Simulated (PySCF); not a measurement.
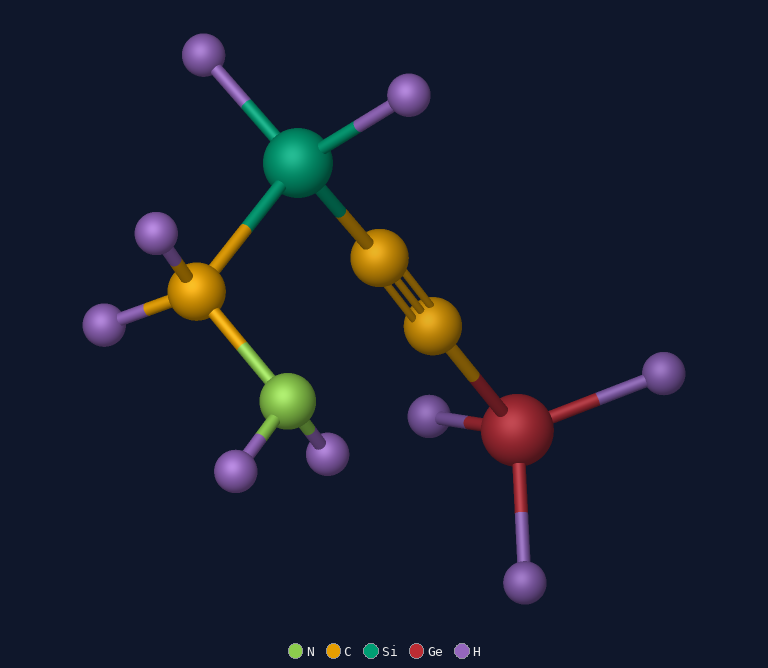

Figure made from data computed with PySCF.

Ball-and-stick drawing of a structure. Double and triple bonds are drawn as two and three sticks.

Describe the molecule.

It has 15 atoms: 3 carbon, 9 hydrogen, 1 germanium, 1 nitrogen and 1 silicon (C3H9GeNSi). SMILES: `NC[SiH2]C#[C][GeH3]`. Among its groups: primary amine, alkyne, Si–H bond. This geometry has C1 symmetry. Coordination: 1 N trigonal pyramidal; 1 C tetrahedral; 1 Si tetrahedral; 2 C linear; 1 Ge tetrahedral.

Time and hardware: the PBE0-D3(BJ)/def2-SVP geometry optimisation behind this (15 atoms in its input) took 52 s on one thread (processor not recorded).
